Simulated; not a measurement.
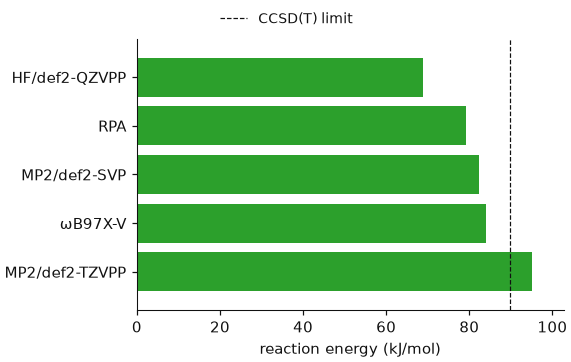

Electronic reaction energy of AlNH₃SCl ([NH2][Al]([SH])[Cl]) + H₂ ([H][H]) → AlNH₃Cl ([NH2][AlH][Cl]) + H₂S (S) (SMILES in brackets) at several levels (functionals in def2-TZVPP unless a basis is named), isolated molecules at PBE0-D4 triple-zeta geometries, minima by their frequencies, no zero-point or thermal terms. The line is frozen-core CCSD(T) at the basis limit (MP2 extrapolated from triple and quadruple zeta, plus CCSD(T) less MP2 in a smaller set). RPA holds a correlation term that converges slowly with the basis, so part of the distance to the limit is basis error. The distance of MP2/def2-SVP and MP2/def2-TZVPP to the limit includes basis error.

**Which level comes closest to the line (CCSD(T) limit), and which misses most?**

Closest MP2/def2-TZVPP (95.1 kJ/mol), against 89.8 kJ/mol; farthest HF/def2-QZVPP (68.9 kJ/mol).

**Give the values.**

| level | kJ/mol | less CCSD(T) limit |
| --- | --- | --- |
| HF/def2-QZVPP | 68.9 | −20.9 |
| RPA | 79.3 | −10.6 |
| MP2/def2-SVP | 82.4 | −7.4 |
| ωB97X-V | 83.9 | −5.9 |
| MP2/def2-TZVPP | 95.1 | 5.2 |
| CCSD(T) limit | 89.8 | 0.0 |
